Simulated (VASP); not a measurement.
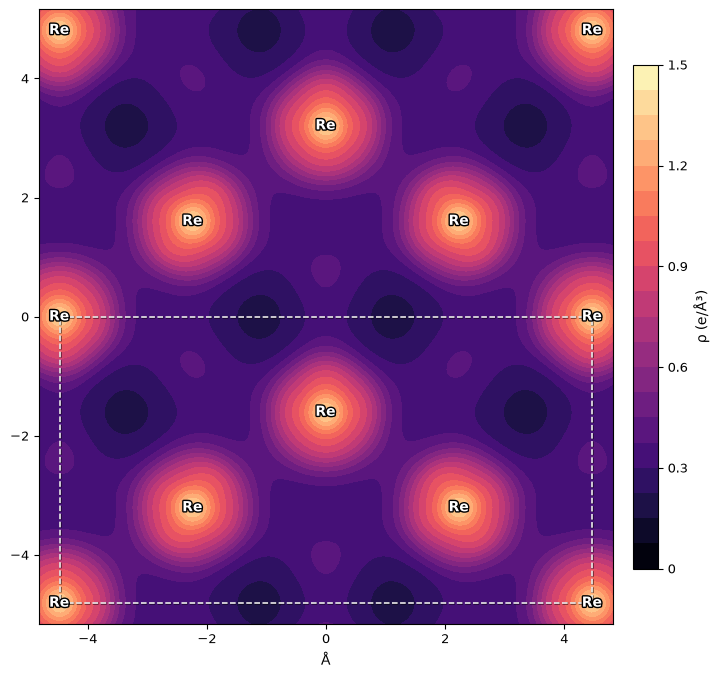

Figure. Re (interface cell). Valence pseudo-density on the (110) plane of the calculation cell.

These are results of Kohn-Sham DFT of a periodic cell, PBE, VASP PAW PBE potentials, recommended (VASP 6.6.1), not measurements.

The density is the valence pseudo-density of a PAW calculation; it isn't the true density close to the nuclei.

**Describe what can be read from this map.**

Atoms in the plane: Re. Re–Re (2.75 Å): ρ at the midpoint is about 0.4 e/Å³. Between the atoms the lowest density in this plane is 0.2 e/Å³.

Cost: the PBE single point behind this (4 atoms in its input) needed 92 s on 2 MPI ranks of Intel Xeon Platinum 8488C (Sapphire Rapids). Launch command: `mpirun -np 2 vasp_std > vasp.out`. The host was shared with other jobs.
